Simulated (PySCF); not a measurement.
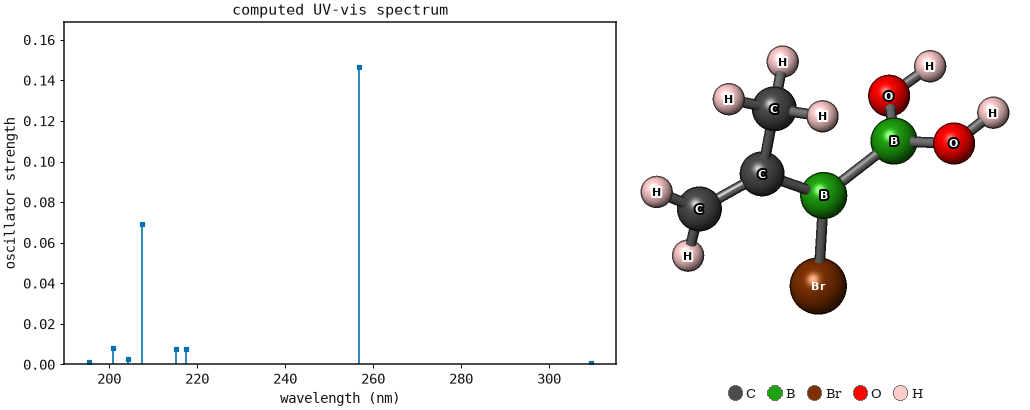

Computed absorption of C₃H₇B₂BrO₂, SMILES C=C(C)B(Br)B(O)O. Vertical TDDFT excitations, B3LYP/def2-SVPD, PySCF, at a GFN2-xTB geometry (no frequency check), gas phase. Only the first 8 singlet excitations are included.

Does any vertical transition fall in the visible?

Answer. No singlet lies below 3.1 eV (beyond 400 nm), so at this level no vertical transition falls in the visible.

List the transitions behind the spectrum.

Answer.
```
state  E (eV)  λ (nm)      f          main character
   S1    4.00     310  0.001      HOMO → LUMO (70 %)
   S2    4.83     257  0.147    HOMO−1 → LUMO (68 %)
   S3    5.70     217  0.007    HOMO−3 → LUMO (80 %)
   S4    5.76     215  0.008    HOMO−4 → LUMO (77 %)
   S5    5.98     207  0.069    HOMO−2 → LUMO (46 %)
   S6    6.07     204  0.003    HOMO → LUMO+1 (75 %)
   S7    6.17     201  0.008  HOMO−1 → LUMO+1 (90 %)
   S8    6.35     195  0.001    HOMO−5 → LUMO (98 %)
```

Note: the tight-binding geometry is rougher than a DFT one and adds to the error; spin-orbit coupling is left out, and with Br it can shift these levels and split any degenerate set; one conformer of a flexible molecule; core orbitals are frozen in the response.

Run time: the TDDFT B3LYP/def2-SVPD run behind this (15 atoms in its input) needed 1.7 min on one thread of Arm Neoverse N1, with a peak memory of 0.99 GiB. The host was shared with other jobs.
